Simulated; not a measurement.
**Run report: CH$_{3}$Cl$_{2}$Si, geometry relaxation (part 1 of 2)**

The run: geometry relaxation of CH$_{3}$Cl$_{2}$Si, multiplicity 2, SMILES [CH2][SiH](Cl)Cl. Method and program: HF/3-21G, UHF.

The geometry comes from this level: PBE0-D4/def2-TZVP.

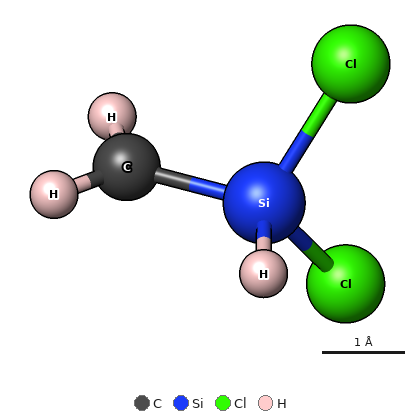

Figure 1. The starting structure (ball-and-stick view, seen at a tilt). Bond lengths as drawn: Cl–Si 2.05 Å, C–H 1.08 to 1.09 Å, C–Si 1.82 Å and H–Si 1.48 Å.

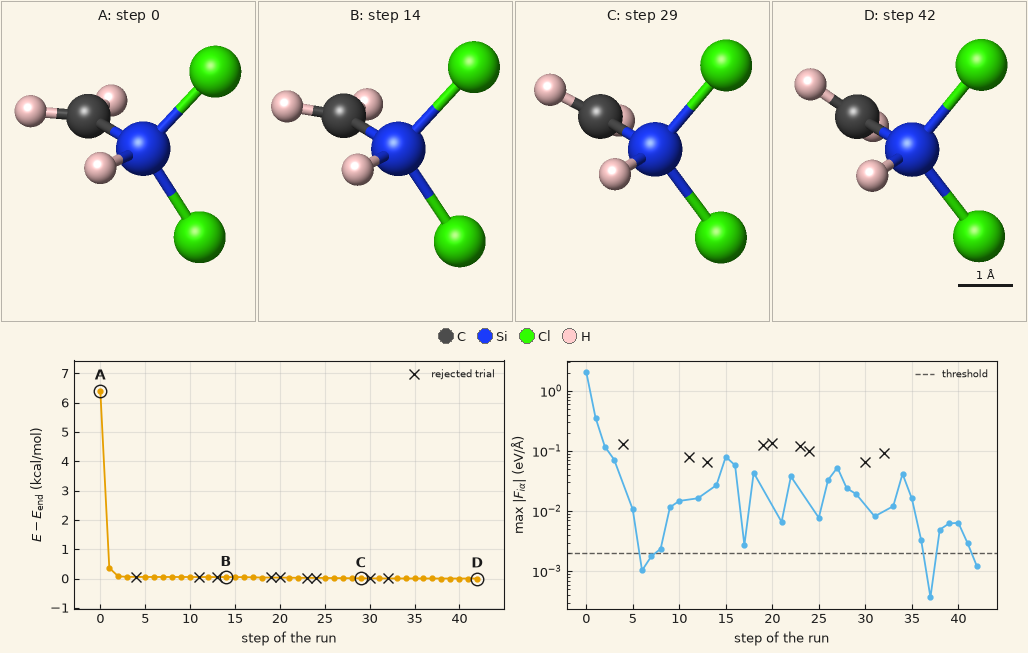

Figure 2. Frames of the relaxation (ball-and-stick view, seen at a tilt) above the curves, on which the letters mark them (the first geometry is step 0 here and step 1 in the log).

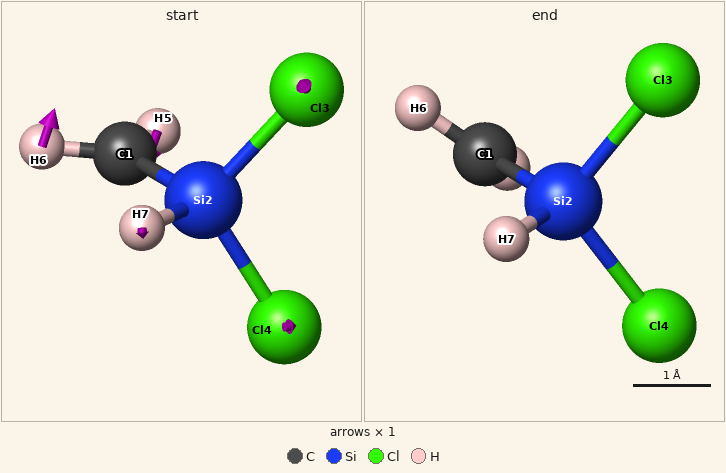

Figure 3. Before (left) and after (right) the relaxation, at one scale (ball-and-stick view, seen at a tilt). The pink arrows give the displacements, at true length. Over 42 geometry steps the energy falls by 6.41 kcal/mol. The largest force component goes from 2.1 to 0.0012 eV/Å. The line search rejected the trial steps at points 4, 11, 13, 19, 20, 23, 24, 30 and more (counted from 0) and went back. The largest move after the best rigid fit is that of H6, 0.53 Å. By element the largest moves are H 0.53 Å, Cl 0.24 Å, C 0.05 Å, Si 0.04 Å. Distances before and after: Si2–Cl3 2.049 → 2.171 Å, Si2–Cl4 2.049 → 2.164 Å, C1–Si2 1.823 → 1.856 Å, Si2–H7 1.475 → 1.465 Å. Among the angles that change: C1–Si2–H7 112.5° → 116.0°. (Atoms are counted from 1 in the order of the input.)

The input that produced these results follows, with the program's output.

Input:
```yaml
crystal:
  periodic: [false, false, false]
  atoms:
    - {symbol: C, position_ang: [-0.692700, 0.892600, 0.197500]}
    - {symbol: Si, position_ang: [0.466300, -0.499500, -0.003900]}
    - {symbol: Cl, position_ang: [1.593800, -0.235400, -1.694300]}
    - {symbol: Cl, position_ang: [-0.574000, -2.252500, -0.209200]}
    - {symbol: H, position_ang: [-1.447700, 1.127200, -0.545500]}
    - {symbol: H, position_ang: [-0.668800, 1.540600, 1.067500]}
    - {symbol: H, position_ang: [1.384500, -0.641000, 1.142000]}
basis:
  gaussian:
    orbitals: 3-21G.json
relax:
  f_tol: 0.002
magnetization:
  spin_polarized: true
  initial_magnetization: 1
output: {orbitals: {seedname: orbitals}}
hamiltonian:
  xc: hf
```

Launch command:
```bash
dft run in.yaml --threads 1 --pin off --max-ram 3480MiB --events-out events.jsonl --progress --plain --runs-dir runs
```

What the program printed:
```
The last accepted step is kept in runs//last_step.txt (removed where the run ends without a failure and the disk answers)
Functional definition: HF
  name "HF"
  exchange = exact_x
  correlation = 0
677 factors; integrals over basis functions are off by at most 5.6e-4 eV
mean field evaluation 1: about -33779.5611 eV, gradient 1.3e1 eV
mean field evaluation 2: about -33779.6999 eV, gradient 1.3e1 eV
mean field evaluation 4: about -33781.0604 eV, gradient 1.3e0 eV
mean field evaluation 8: about -33781.0890 eV, gradient 1.2e-3 eV
mean field -33781.08901089 eV, -1241.4321235056 hartree, gradient 1.3e-5 eV, S^2 0.760817; 0 other end points of the search recorded, 0 dependent functions left out
the calculation of the forces begins
reference -33781.08901089 eV, -1241.4321235056 hartree; 29, 28 occupied and 25, 26 virtual orbitals, 677 factors
relax step   1: F+E_penalty+E_count = -33781.08901089 eV  Δ(F+E_penalty+E_count) = +0.000e0 eV  max|allowed force component| = 2.085e0 eV/Å  Δτ_max = 0.0000 Å  (41 SCF iters, accepted)
these checks for a lower state are left out or cut short: starts, cluster_reference, orbital_swaps, neighbouring_geometries, increment
677 factors; integrals over basis functions are off by at most 5.7e-4 eV
mean field evaluation 16: about -33781.3497 eV, gradient 4.3e-1 eV
mean field -33781.35141691 eV, -1241.4417667490 hartree, gradient 4.8e-5 eV, S^2 0.761172; 0 other end points of the search recorded, 0 dependent functions left out
[... from here on the field's lines of each further geometry are left out, up to the last ...]
relax step   2: F+E_penalty+E_count = -33781.35141691 eV  Δ(F+E_penalty+E_count) = -2.624e-1 eV  max|allowed force component| = 3.610e-1 eV/Å  Δτ_max = 0.1323 Å  (34 SCF iters, accepted)
relax step   3: F+E_penalty+E_count = -33781.36375900 eV  Δ(F+E_penalty+E_count) = -1.234e-2 eV  max|allowed force component| = 1.189e-1 eV/Å  Δτ_max = 0.0386 Å  (36 SCF iters, accepted)
relax step   4: F+E_penalty+E_count = -33781.36451978 eV  Δ(F+E_penalty+E_count) = -7.608e-4 eV  max|allowed force component| = 7.210e-2 eV/Å  Δτ_max = 0.0069 Å  (36 SCF iters, accepted)
relax step   5: F+E_penalty+E_count = -33781.36449605 eV  Δ(F+E_penalty+E_count) = +2.373e-5 eV  max|allowed force component| = 1.334e-1 eV/Å  Δτ_max = 0.0092 Å  (37 SCF iters, rejected (line search))
relax step   6: F+E_penalty+E_count = -33781.36472496 eV  Δ(F+E_penalty+E_count) = -2.052e-4 eV  max|allowed force component| = 1.073e-2 eV/Å  Δτ_max = 0.0045 Å  (36 SCF iters, accepted)
relax step   7: F+E_penalty+E_count = -33781.36474163 eV  Δ(F+E_penalty+E_count) = -1.667e-5 eV  max|allowed force component| = 1.031e-3 eV/Å  Δτ_max = 0.0040 Å  (30 SCF iters, accepted)
relax step   8: F+E_penalty+E_count = -33781.36474326 eV  Δ(F+E_penalty+E_count) = -1.626e-6 eV  max|allowed force component| = 1.777e-3 eV/Å  Δτ_max = 0.0019 Å  (26 SCF iters, accepted)
relax step   9: F+E_penalty+E_count = -33781.36474480 eV  Δ(F+E_penalty+E_count) = -1.545e-6 eV  max|allowed force component| = 2.360e-3 eV/Å  Δτ_max = 0.0025 Å  (29 SCF iters, accepted)
relax step  10: F+E_penalty+E_count = -33781.36475228 eV  Δ(F+E_penalty+E_count) = -7.480e-6 eV  max|allowed force component| = 1.161e-2 eV/Å  Δτ_max = 0.0230 Å  (36 SCF iters, accepted)
relax step  11: F+E_penalty+E_count = -33781.36476454 eV  Δ(F+E_penalty+E_count) = -1.226e-5 eV  max|allowed force component| = 1.481e-2 eV/Å  Δτ_max = 0.0054 Å  (29 SCF iters, accepted)
relax step  12: F+E_penalty+E_count = -33781.36470097 eV  Δ(F+E_penalty+E_count) = +6.357e-5 eV  max|allowed force component| = 7.888e-2 eV/Å  Δτ_max = 0.0515 Å  (36 SCF iters, rejected (line search))
relax step  13: F+E_penalty+E_count = -33781.36482581 eV  Δ(F+E_penalty+E_count) = -6.128e-5 eV  max|allowed force component| = 1.638e-2 eV/Å  Δτ_max = 0.0243 Å  (36 SCF iters, accepted)
relax step  14: F+E_penalty+E_count = -33781.36479496 eV  Δ(F+E_penalty+E_count) = +3.085e-5 eV  max|allowed force component| = 6.488e-2 eV/Å  Δτ_max = 0.0439 Å  (36 SCF iters, rejected (line search))
relax step  15: F+E_penalty+E_count = -33781.36488974 eV  Δ(F+E_penalty+E_count) = -6.392e-5 eV  max|allowed force component| = 2.711e-2 eV/Å  Δτ_max = 0.0216 Å  (36 SCF iters, accepted)
relax step  16: F+E_penalty+E_count = -33781.36489036 eV  Δ(F+E_penalty+E_count) = -6.249e-7 eV  max|allowed force component| = 8.025e-2 eV/Å  Δτ_max = 0.0489 Å  (36 SCF iters, accepted)
relax step  17: F+E_penalty+E_count = -33781.36499804 eV  Δ(F+E_penalty+E_count) = -1.077e-4 eV  max|allowed force component| = 5.806e-2 eV/Å  Δτ_max = 0.0087 Å  (36 SCF iters, accepted)
relax step  18: F+E_penalty+E_count = -33781.36527806 eV  Δ(F+E_penalty+E_count) = -2.800e-4 eV  max|allowed force component| = 2.721e-3 eV/Å  Δτ_max = 0.0252 Å  (37 SCF iters, accepted)
relax step  19: F+E_penalty+E_count = -33781.36556456 eV  Δ(F+E_penalty+E_count) = -2.865e-4 eV  max|allowed force component| = 4.361e-2 eV/Å  Δτ_max = 0.0615 Å  (36 SCF iters, accepted)
relax step  20: F+E_penalty+E_count = -33781.36533566 eV  Δ(F+E_penalty+E_count) = +2.289e-4 eV  max|allowed force component| = 1.243e-1 eV/Å  Δτ_max = 0.0690 Å  (36 SCF iters, rejected (line search))
relax step  21: F+E_penalty+E_count = -33781.36512243 eV  Δ(F+E_penalty+E_count) = +4.421e-4 eV  max|allowed force component| = 1.370e-1 eV/Å  Δτ_max = 0.0345 Å  (37 SCF iters, rejected (line search))
relax step  22: F+E_penalty+E_count = -33781.36574781 eV  Δ(F+E_penalty+E_count) = -1.833e-4 eV  max|allowed force component| = 6.613e-3 eV/Å  Δτ_max = 0.0168 Å  (37 SCF iters, accepted)
relax step  23: F+E_penalty+E_count = -33781.36599866 eV  Δ(F+E_penalty+E_count) = -2.509e-4 eV  max|allowed force component| = 3.782e-2 eV/Å  Δτ_max = 0.0502 Å  (36 SCF iters, accepted)
relax step  24: F+E_penalty+E_count = -33781.36573982 eV  Δ(F+E_penalty+E_count) = +2.588e-4 eV  max|allowed force component| = 1.220e-1 eV/Å  Δτ_max = 0.0708 Å  (36 SCF iters, rejected (line search))
relax step  25: F+E_penalty+E_count = -33781.36564788 eV  Δ(F+E_penalty+E_count) = +3.508e-4 eV  max|allowed force component| = 1.018e-1 eV/Å  Δτ_max = 0.0313 Å  (37 SCF iters, rejected (line search))
relax step  26: F+E_penalty+E_count = -33781.36615142 eV  Δ(F+E_penalty+E_count) = -1.528e-4 eV  max|allowed force component| = 7.760e-3 eV/Å  Δτ_max = 0.0152 Å  (37 SCF iters, accepted)
relax step  27: F+E_penalty+E_count = -33781.36636179 eV  Δ(F+E_penalty+E_count) = -2.104e-4 eV  max|allowed force component| = 3.312e-2 eV/Å  Δτ_max = 0.0468 Å  (36 SCF iters, accepted)
relax step  28: F+E_penalty+E_count = -33781.36645140 eV  Δ(F+E_penalty+E_count) = -8.961e-5 eV  max|allowed force component| = 5.317e-2 eV/Å  Δτ_max = 0.0313 Å  (37 SCF iters, accepted)
relax step  29: F+E_penalty+E_count = -33781.36659671 eV  Δ(F+E_penalty+E_count) = -1.453e-4 eV  max|allowed force component| = 2.404e-2 eV/Å  Δτ_max = 0.0126 Å  (37 SCF iters, accepted)
relax step  30: F+E_penalty+E_count = -33781.36672279 eV  Δ(F+E_penalty+E_count) = -1.261e-4 eV  max|allowed force component| = 1.937e-2 eV/Å  Δτ_max = 0.0262 Å  (37 SCF iters, accepted)
relax step  31: F+E_penalty+E_count = -33781.36667569 eV  Δ(F+E_penalty+E_count) = +4.711e-5 eV  max|allowed force component| = 6.679e-2 eV/Å  Δτ_max = 0.0655 Å  (35 SCF iters, rejected (line search))
relax step  32: F+E_penalty+E_count = -33781.36685587 eV  Δ(F+E_penalty+E_count) = -1.331e-4 eV  max|allowed force component| = 8.194e-3 eV/Å  Δτ_max = 0.0326 Å  (37 SCF iters, accepted)
relax step  33: F+E_penalty+E_count = -33781.36665903 eV  Δ(F+E_penalty+E_count) = +1.968e-4 eV  max|allowed force component| = 9.258e-2 eV/Å  Δτ_max = 0.0709 Å  (37 SCF iters, rejected (line search))
relax step  34: F+E_penalty+E_count = -33781.36692620 eV  Δ(F+E_penalty+E_count) = -7.033e-5 eV  max|allowed force component| = 1.210e-2 eV/Å  Δτ_max = 0.0219 Å  (36 SCF iters, accepted)
relax step  35: F+E_penalty+E_count = -33781.36694139 eV  Δ(F+E_penalty+E_count) = -1.519e-5 eV  max|allowed force component| = 4.179e-2 eV/Å  Δτ_max = 0.0419 Å  (36 SCF iters, accepted)
relax step  36: F+E_penalty+E_count = -33781.36697432 eV  Δ(F+E_penalty+E_count) = -3.293e-5 eV  max|allowed force component| = 1.626e-2 eV/Å  Δτ_max = 0.0109 Å  (37 SCF iters, accepted)
relax step  37: F+E_penalty+E_count = -33781.36698221 eV  Δ(F+E_penalty+E_count) = -7.893e-6 eV  max|allowed force component| = 3.328e-3 eV/Å  Δτ_max = 0.0013 Å  (29 SCF iters, accepted)
relax step  38: F+E_penalty+E_count = -33781.36698922 eV  Δ(F+E_penalty+E_count) = -7.009e-6 eV  max|allowed force component| = 3.687e-4 eV/Å  Δτ_max = 0.0044 Å  (29 SCF iters, accepted)
relax step  39: F+E_penalty+E_count = -33781.36699869 eV  Δ(F+E_penalty+E_count) = -9.473e-6 eV  max|allowed force component| = 4.921e-3 eV/Å  Δτ_max = 0.0137 Å  (37 SCF iters, accepted)
relax step  40: F+E_penalty+E_count = -33781.36700175 eV  Δ(F+E_penalty+E_count) = -3.057e-6 eV  max|allowed force component| = 6.251e-3 eV/Å  Δτ_max = 0.0108 Å  (37 SCF iters, accepted)
relax step  41: F+E_penalty+E_count = -33781.36700189 eV  Δ(F+E_penalty+E_count) = -1.474e-7 eV  max|allowed force component| = 6.398e-3 eV/Å  Δτ_max = 0.0063 Å  (31 SCF iters, accepted)
relax step  42: F+E_penalty+E_count = -33781.36700368 eV  Δ(F+E_penalty+E_count) = -1.782e-6 eV  max|allowed force component| = 2.916e-3 eV/Å  Δτ_max = 0.0021 Å  (27 SCF iters, accepted)
the calculation of the forces begins
reference -33781.36700384 eV, -1241.4423395583 hartree; 29, 28 occupied and 25, 26 virtual orbitals, 677 factors
relax step  43: F+E_penalty+E_count = -33781.36700384 eV  Δ(F+E_penalty+E_count) = -1.674e-7 eV  max|allowed force component| = 1.205e-3 eV/Å  Δτ_max = 0.0006 Å  (24 SCF iters, accepted)
677 factors; integrals over basis functions are off by at most 5.6e-4 eV
mean field -33781.36700384 eV, -1241.4423395583 hartree, gradient 3.1e-5 eV, S^2 0.761345; 1 other end points of the search recorded, 0 dependent functions left out
the calculation of the forces begins
reference -33781.36700384 eV, -1241.4423395583 hartree; 29, 28 occupied and 25, 26 virtual orbitals, 677 factors
Total energy: -33781.36700384 eV, -1241.4423395583 hartree
Atom 0 at    -0.727798     0.913886     0.224866 Å, force    -0.001020    -0.000362    -0.000660 eV/Å
Atom 1 at     0.467505    -0.493431     0.039617 Å, force    -0.000502    -0.000242     0.000117 eV/Å
Atom 2 at     1.798775    -0.128520    -1.635969 Å, force     0.000187     0.000093    -0.000133 eV/Å
Atom 3 at    -0.651161    -2.298777    -0.376613 Å, force     0.000139     0.000310     0.000144 eV/Å
Atom 4 at    -1.718370     0.867553    -0.189627 Å, force     0.001205     0.000164     0.000571 eV/Å
Atom 5 at    -0.433166     1.835092     0.696016 Å, force    -0.000093     0.000056     0.000010 eV/Å
Atom 6 at     1.325614    -0.763803     1.195809 Å, force     0.000085    -0.000019    -0.000050 eV/Å
Dipole moment:    -0.187348     0.572593     0.615209 e Å
```

Trajectory as extended XYZ (Å, eV, eV/Å), 43 frames, from step=1 to step=43:
```
7
Properties=species:S:1:pos:R:3:forces:R:3 step=1 energy=-33781.08901
C    -0.6927    0.8926    0.1975   -0.8332   1.0056   0.1525
Si    0.4663   -0.4995   -0.0039    0.5211   0.9807   2.0852
Cl    1.5938   -0.2354   -1.6943    1.3410   0.3430  -1.9037
Cl   -0.5740   -2.2525   -0.2092   -1.1984  -2.0204  -0.1643
H    -1.4477    1.1272   -0.5455    0.2365  -0.0835   0.2199
H    -0.6688    1.5406    1.0675    0.0132  -0.2154  -0.2612
H     1.3845   -0.6410    1.1420   -0.0802  -0.0101  -0.1284
7
Properties=species:S:1:pos:R:3:forces:R:3 step=2 energy=-33781.35142
C    -0.7072    0.9147    0.2080   -0.3610   0.2916  -0.1353
Si    0.4669   -0.4941    0.0040    0.2354  -0.1085   0.2040
Cl    1.6934   -0.1914   -1.7695   -0.1567  -0.1141   0.1080
Cl   -0.6385   -2.3617   -0.1720    0.1333   0.1566  -0.0902
H    -1.4564    1.1467   -0.5315    0.0781  -0.0468   0.0515
H    -0.6807    1.5582    1.0723    0.0746  -0.0999  -0.0239
H     1.3839   -0.6404    1.1428   -0.0036  -0.0789  -0.1143
7
Properties=species:S:1:pos:R:3:forces:R:3 step=3 energy=-33781.36376
C    -0.7162    0.9271    0.2065   -0.0893   0.1010   0.0334
Si    0.4730   -0.4819    0.0296    0.0702  -0.1189  -0.0673
Cl    1.6698   -0.2214   -1.7646   -0.0297   0.0096   0.0485
Cl   -0.6159   -2.3474   -0.1997    0.0159   0.0565   0.0179
H    -1.4630    1.1478   -0.5357    0.0500  -0.0522  -0.0065
H    -0.6922    1.5684    1.0705    0.0211  -0.0160   0.0011
H     1.4058   -0.6605    1.1475   -0.0382   0.0199  -0.0271
7
Properties=species:S:1:pos:R:3:forces:R:3 step=4 energy=-33781.36452
C    -0.7192    0.9229    0.2101   -0.0177   0.0721   0.0062
Si    0.4737   -0.4841    0.0277    0.0147  -0.0489  -0.0144
Cl    1.6680   -0.2175   -1.7634   -0.0103   0.0073   0.0152
Cl   -0.6177   -2.3447   -0.1979    0.0053   0.0115   0.0041
H    -1.4577    1.1448   -0.5389    0.0088  -0.0281  -0.0038
H    -0.6892    1.5691    1.0701    0.0043  -0.0167  -0.0005
H     1.4035   -0.6585    1.1464   -0.0051   0.0029  -0.0068
7
Properties=species:S:1:pos:R:3:forces:R:3 step=5 energy=-33781.36450 accepted=F
C    -0.7166    0.9260    0.2118   -0.0750  -0.0109  -0.1334
Si    0.4748   -0.4844    0.0291    0.0039  -0.0062   0.0049
Cl    1.6670   -0.2140   -1.7621   -0.0047   0.0029   0.0061
Cl   -0.6206   -2.3418   -0.1985    0.0017   0.0063   0.0017
H    -1.4589    1.1359   -0.5410    0.0746  -0.0183   0.0853
H    -0.6902    1.5734    1.0689    0.0036   0.0241   0.0389
H     1.4059   -0.6631    1.1459   -0.0042   0.0022  -0.0034
7
Properties=species:S:1:pos:R:3:forces:R:3 step=6 energy=-33781.36472
C    -0.7163    0.9259    0.2087   -0.0062   0.0107   0.0079
Si    0.4740   -0.4850    0.0274    0.0007   0.0007   0.0009
Cl    1.6671   -0.2156   -1.7625    0.0014   0.0011  -0.0021
Cl   -0.6190   -2.3435   -0.1972   -0.0015   0.0004   0.0007
H    -1.4575    1.1405   -0.5392   -0.0006  -0.0044  -0.0061
H    -0.6900    1.5687    1.0710    0.0028  -0.0047  -0.0027
H     1.4032   -0.6590    1.1459    0.0033  -0.0037   0.0015
7
Properties=species:S:1:pos:R:3:forces:R:3 step=7 energy=-33781.36474
C    -0.7166    0.9260    0.2092    0.0001  -0.0007  -0.0008
Si    0.4743   -0.4848    0.0280   -0.0009   0.0010   0.0008
Cl    1.6678   -0.2143   -1.7618    0.0002   0.0002   0.0000
Cl   -0.6201   -2.3424   -0.1981    0.0000   0.0007   0.0001
H    -1.4593    1.1370   -0.5386    0.0001  -0.0006   0.0003
H    -0.6884    1.5714    1.0692    0.0003   0.0000  -0.0001
H     1.4038   -0.6609    1.1462    0.0002  -0.0007  -0.0003
7
Properties=species:S:1:pos:R:3:forces:R:3 step=8 energy=-33781.36474
C    -0.7166    0.9259    0.2092    0.0011  -0.0018  -0.0009
Si    0.4744   -0.4847    0.0282   -0.0003  -0.0003   0.0002
Cl    1.6682   -0.2137   -1.7614   -0.0001  -0.0001   0.0005
Cl   -0.6206   -2.3419   -0.1986    0.0004   0.0005  -0.0002
H    -1.4603    1.1355   -0.5380   -0.0002   0.0004   0.0010
H    -0.6875    1.5726    1.0684   -0.0002   0.0008  -0.0001
H     1.4038   -0.6616    1.1463   -0.0006   0.0004  -0.0006
7
Properties=species:S:1:pos:R:3:forces:R:3 step=9 energy=-33781.36474
C    -0.7168    0.9258    0.2094    0.0017  -0.0024  -0.0010
Si    0.4743   -0.4847    0.0284    0.0004  -0.0010  -0.0005
Cl    1.6687   -0.2133   -1.7608    0.0001   0.0002   0.0002
Cl   -0.6208   -2.3416   -0.1995    0.0004   0.0003   0.0002
H    -1.4617    1.1338   -0.5370   -0.0007   0.0011   0.0015
H    -0.6861    1.5742    1.0671   -0.0006   0.0012  -0.0001
H     1.4037   -0.6622    1.1465   -0.0014   0.0006  -0.0002
7
Properties=species:S:1:pos:R:3:forces:R:3 step=10 energy=-33781.36475
C    -0.7178    0.9247    0.2104    0.0009   0.0052   0.0048
Si    0.4743   -0.4847    0.0295    0.0045  -0.0085  -0.0035
Cl    1.6743   -0.2088   -1.7556   -0.0006  -0.0010   0.0010
Cl   -0.6234   -2.3389   -0.2071    0.0021  -0.0005  -0.0009
H    -1.4752    1.1184   -0.5275    0.0011   0.0052   0.0096
H    -0.6723    1.5887    1.0558   -0.0039  -0.0043  -0.0116
H     1.4015   -0.6674    1.1486   -0.0042   0.0039   0.0005
7
Properties=species:S:1:pos:R:3:forces:R:3 step=11 energy=-33781.36476
C    -0.7179    0.9248    0.2106   -0.0021   0.0064   0.0050
Si    0.4741   -0.4847    0.0296    0.0045  -0.0087  -0.0048
Cl    1.6756   -0.2088   -1.7546    0.0002   0.0009   0.0011
Cl   -0.6232   -2.3388   -0.2096    0.0009   0.0000   0.0009
H    -1.4788    1.1154   -0.5247    0.0041   0.0047   0.0119
H    -0.6689    1.5920    1.0534   -0.0037  -0.0066  -0.0148
H     1.4005   -0.6679    1.1494   -0.0039   0.0033   0.0006
```

Cost: the run behind this (7 atoms in its input) took 25 s on one thread of Intel Xeon 6975P-C (Granite Rapids). The host was shared, and the program was a development build.
